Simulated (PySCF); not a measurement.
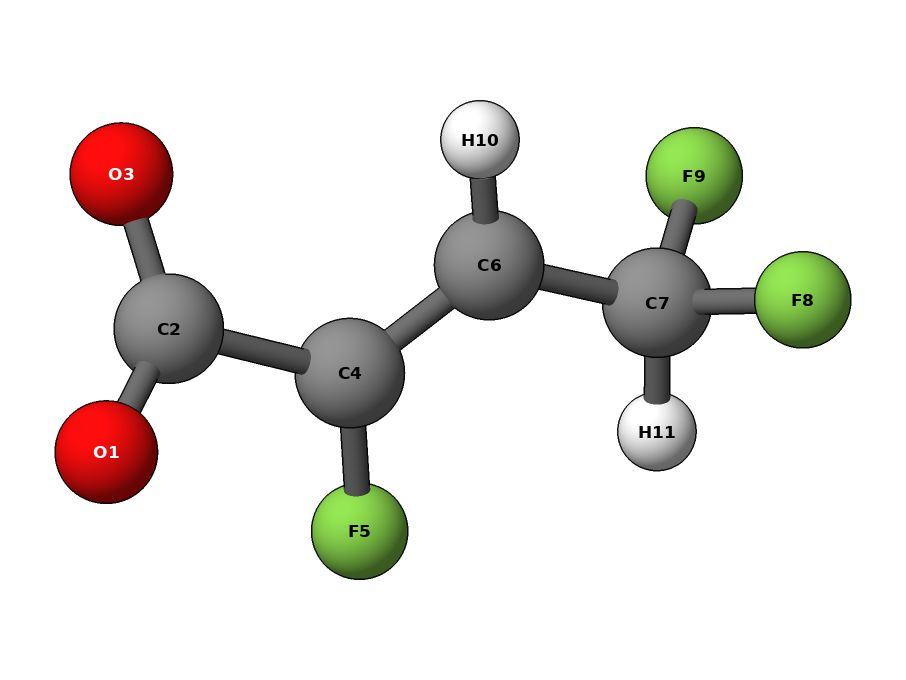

The questions are on isotropic NMR shieldings of the F atoms. Charge −1, singlet. Geometry: an image of a reaction path computed with GFN2-xTB, not a minimum. Properties computed with GIAO PBE0/pcSseg-1 NMR shielding, non-relativistic, gas phase (PySCF 2.14.0).

List the isotropic NMR shieldings of the F atoms.

```tsv
atom	σ (ppm)
F5	280.0
F8	301.7
F9	300.5
```

Cost: the PBE0/pcSseg-1 NMR shielding run behind this (11 atoms in its input) took 31 s of wall time on one thread of Arm Neoverse N1, with a peak memory of 0.75 GiB. The host was shared with other jobs.
